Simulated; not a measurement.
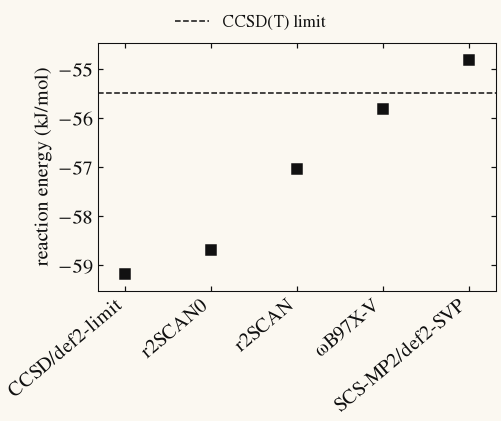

Electronic reaction energy of C₅H₇N (Cc1ccc[nH]1) + H₂ ([H][H]) → C₄H₅N (c1cc[nH]c1) + CH₄ (C) (SMILES in brackets) at several levels (functionals in def2-TZVPP unless a basis is named), isolated molecules at PBE0-D4 triple-zeta geometries, minima by their frequencies, no zero-point or thermal terms. The line is frozen-core CCSD(T) at the basis limit (MP2 extrapolated from triple and quadruple zeta, plus CCSD(T) less MP2 in a smaller set). No dispersion term is added to r2SCAN0 and r2SCAN. The distance of SCS-MP2/def2-SVP to the limit includes basis error.

> What range do the values span, the line included?

From −59.2 kJ/mol (CCSD/def2-limit) to −54.8 kJ/mol (SCS-MP2/def2-SVP).

> Give the values.

```tsv
level	kJ/mol	less CCSD(T) limit
CCSD/def2-limit	−59.2	−3.7
r2SCAN0	−58.7	−3.2
r2SCAN	−57.0	−1.5
ωB97X-V	−55.8	−0.3
SCS-MP2/def2-SVP	−54.8	0.7
CCSD(T) limit	−55.5	0.0
```
